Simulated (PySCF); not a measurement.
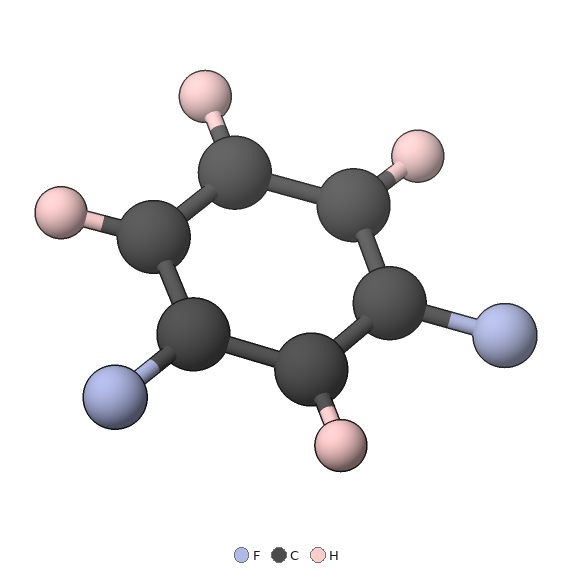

Computed geometry: GFN2-xTB optimisation. No frequency run is at hand to confirm it as a minimum. Level of theory: PBE0/pcSseg-1, gas phase (PySCF 2.14.0).

Estimate the HOMO–LUMO gap.

Answer. 6.78 eV.

Estimate the HOMO energy (Kohn–Sham orbital).

Answer. −7.46 eV.

What is the dipole moment?

Answer. 1.53 D.

Run time: the PBE0/pcSseg-1 NMR shielding run behind this (12 atoms in its input) took 21 s of wall time on one thread (processor not recorded).
